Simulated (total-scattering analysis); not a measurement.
# Pair distribution function of liquid Cu

The sample is liquid Cu at 1930 K, 500 atoms in a periodic box. The method: classical molecular dynamics, EAM Cu potential (Mishin et al., Phys. Rev. B 63, 224106 (2001)). The density is 7.43 g/cm³. All curves are averages over 5.2 ps.

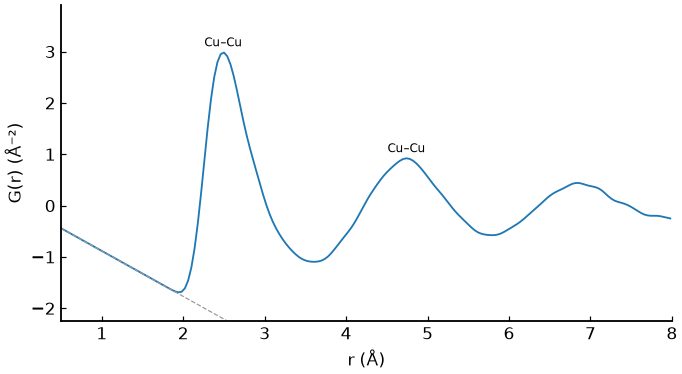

The first peak marks the nearest neighbours, whose g(r) is highest at 2.43 Å; up to the first minimum of g(r), at 3.54 Å, there are 12.6 of them. g(r) is still 0.7 there, so the count depends on where the shell is taken to end. Further peaks are lower, because the order fades with distance. At small r no two atoms meet, and G(r) follows −4πρ₀r (dashed) with ρ₀ = 0.0704 atoms per Å³. Measured curves are checked by that slope. The curve includes the broadening of a measurement up to Q = 30 Å⁻¹ with a Lorch window.

Values given without a source come from calculations.

Measured cost: 18 s on 1 thread of Intel Xeon 6975P-C (Granite Rapids), shared host (LAMMPS, dynamics of 29015 steps in all, Cu, 500 atoms).
